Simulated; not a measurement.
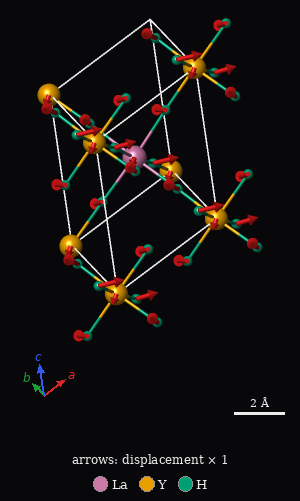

This is a relaxation of solid LaYH$_{6}$ (built on the MgZrF6-225 type type). The starting structure is drawn; red arrows show the displacements (the part carried along by the change of the cell is left out), at their true length.

The picture is a ball-and-stick view of the cell of the calculation, seen slightly off an axis.

Case: shaken.

Level of theory: DFT, PBEsol, plane waves, PAW. Set-up: plane-wave cutoff 420 eV; k-point mesh 4 × 4 × 4; occupations fermi dirac; smearing width 0.05 eV; no spin polarisation; cell and atoms relaxed; force threshold 0.01 eV/Å; at most 120 steps.

### Atoms of which element are displaced furthest, and by how much?

Hydrogen: up to 1.70 Å, against 0.50 Å for yttrium.

### What happened in the run?

Over 29 accepted moves (32 points after the start) the energy falls by 520 meV per atom. The largest force component goes from 0.54 to 0.0015 eV/Å. The pressure goes from −0.10 to −0.01 GPa. The line search rejected the trial step at point 1 of the run, counted from 0. The SCF was repeated twice at an unchanged geometry on a basis and grid sized afresh for the cell, which shifted the energy by 0.3 meV per atom at most. An H atom moves most relative to the cell: 1.70 Å along [−3 −2 2]. By element the largest moves are H 1.70 Å, Y 0.50 Å, La 0.41 Å. The drawn cell changes as follows: a 6.108 → 3.709 Å (−39.3 %), b 6.183 → 5.214 Å (−15.7 %), c 6.213 → 6.643 Å (+6.9 %), α 61.3° → 66.8°, β 61.7° → 56.4°, γ 62.0° → 44.6°; the volume changes by −56.3 %. Near-neighbour distances that change, for instance: H–Y 6.619 → 2.225 Å, H–La 6.708 → 2.351 Å, H–La 6.589 → 2.610 Å, H–Y 5.069 → 2.262 Å. New near contacts form, among them: H–La (4.80 → 2.31 Å), H–La (4.82 → 2.33 Å), H–La (4.84 → 2.61 Å), H–La (4.86 → 2.87 Å). Among the angles between lasting bonds that change: La–H–Y 178.7° → 93.5°, H–Y–H 177.7° → 93.7°, H–La–H 93.6° → 177.1°. The space group (tolerance 0.01 Å) goes from P1 (No. 1) to Pm (No. 6).

The PBEsol relaxation behind this (8 atoms in its input) took 1.8 min (wall time) on 4 threads of Arm Neoverse V1, with a peak memory of 0.52 GiB. Command: `dft run input.yaml --threads 4 --pin off --max-ram 4608MiB --backend cpu --events-out ev --progress --plain --runs-dir out`. The host was shared, so the time is rough. The program was a development build.
